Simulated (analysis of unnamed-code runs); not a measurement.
# Configuration-coordinate diagram: V_B–O_N in BN

A pair of a B vacancy and O on an N site (V_B–O_N) in BN (F4̄3m), neutral, in a supercell of 64 atoms. The excited state was held by fixing the occupations (ΔSCF, PBE0). Points are runs on the straight line between the two relaxed structures, lines harmonic fits. The two panels have one scale, with a break between them.

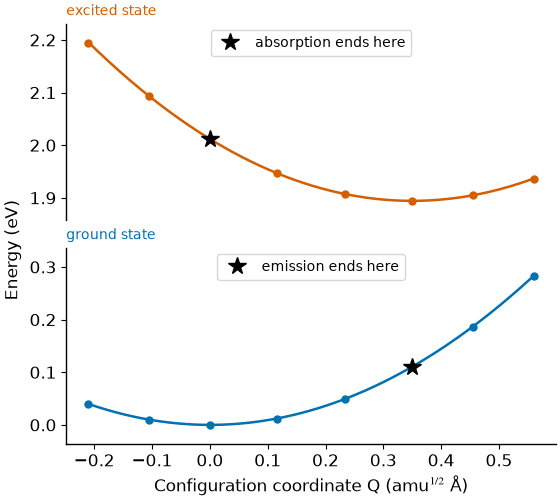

The two minima lie 0.35 amu¹ᐟ² Å apart, and the upper one is 1.89 eV higher. Absorption, straight up from the ground state's minimum, takes 2.01 eV and emission gives back 1.78 eV, so the Stokes shift is 0.23 eV. The zero-phonon line between the minima is at 1.89 eV. The curvatures amount to vibrations of 87 meV below and 90 meV above; with the relaxation energies of 0.11 and 0.12 eV this gives Huang–Rhys factors of 1.3 and 1.3. One effective coordinate stands for all vibrations here.

Values given without a source come from calculations.

Measured cost of this study's runs, whether or not they are used above, all on 4 threads of Arm Neoverse V1, shared host:

| run | level | formula | atoms | k-mesh | cutoff | runs | wall time |
| --- | --- | --- | --- | --- | --- | --- | --- |
| relaxation of atoms | PBE0, spin-polarised | B31N31O | 63 | 1×1×1 | 420 eV | 1 | 4.4 min |
| write-host-input (post-processing) | PBE0 | BN | 2 | – | – | 2 | 1 to 1.7 s each |
| SCF | PBE0 | BN | 8 | 2×2×2 | 420 eV | 1 | 1.4 s |
| SCF and fields at the nuclei, from a saved state | PBE0, spin-polarised | B31N31O | 63 | 1×1×1 | 420 eV | 1 | 54 s |
| SCF and bands | PBE0 | BN | 8 | 2×2×2 | 420 eV | 1 | 28 s |
| place-levels (post-processing) | PBE0 | B31N31O | 63 | – | – | 1 | 0.09 s |
| SCF, from a saved state | PBE0, spin-polarised | B31N31O | 63 | 1×1×1 | 420 eV | 18 | 33 s to 2.2 min each |
| relaxation of atoms, from a saved state | PBE0, spin-polarised | B31N31O | 63 | 1×1×1 | 420 eV | 1 | 3 min |

Each time is that of one step. Some steps read the files of earlier runs, which need not all be listed here.
